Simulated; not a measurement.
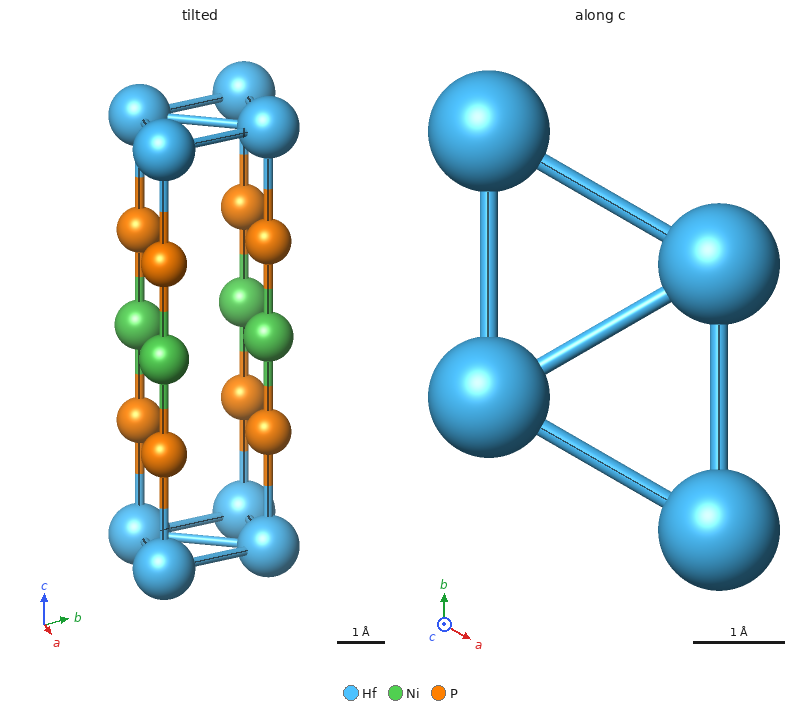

Drawn in the ball-and-stick manner and seen slightly off an axis and along the c axis. The edges of the conventional unit cell are marked. Cell: a = 2.94 Å, b = 2.94 Å, c = 9.34 Å, α = 90.00°, β = 90.00°, γ = 120.00°.

Origin of the cell: a random cell made by a generator, so it need not be a real form of the compound. Earlier steps of the study may have refined or changed the cell and positions. It went into a calculation with the program.

> Summary of the structure:

The structure is one of HfNiP2. It is primitive hexagonal, space group P6/mmm (No. 191). Atoms per cell: 4 (1 Hf, 1 Ni, 2 P). Each Hf has six Hf and two P (about 2.9 Å to Hf, 2.5 Å to P). Each Ni atom is coordinated by two P in a linear arrangement at about 2.1 Å. The P atoms are each bonded to one Hf and one Ni in a nearly linear arrangement (about 2.5 Å to Hf, 2.1 Å to Ni). The bonds build a three-dimensional framework.

Method used: DFT PBE, scalar-relativistic, plane waves, PAW. It ran with plane-wave cutoff 420 eV, an 18×18×6 k-point mesh, Gaussian smearing of 0.1 eV, no spin polarisation (a spin-restricted run, not always the ground state).

> Does it come out as a metal, or with a gap?

A metal: bands cross the Fermi level.

> What charge does Bader's analysis assign to each element?

Hf +0.65 e; Ni +0.15 e; P -0.40 e.

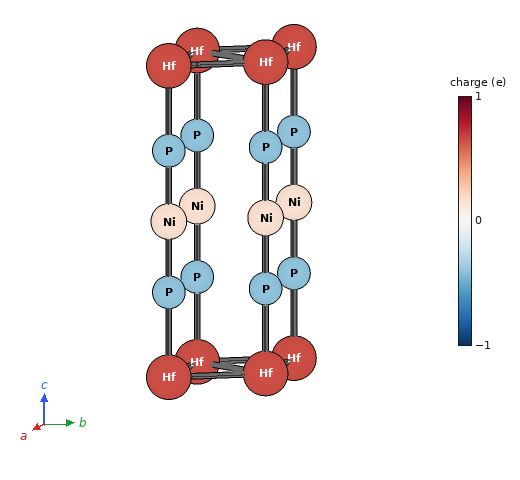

The atoms coloured by those charges. The run's cell of 4 atoms is drawn.

> Is the structure in equilibrium?

Yes. All forces vanish to within 0.01 eV/Å. The pressure is 0.0 GPa, close to zero.

Time and hardware: the PBE single point behind this (4 atoms in its input) took 84 s of wall time on one thread of Arm Neoverse V1, with a peak memory of 0.68 GiB. Command: `dft run input.yaml --threads 1 --pin off --max-ram 2560MiB --backend cpu --events-out ev --progress --plain --runs-dir out`. The host was shared with other jobs. The program was a development build.
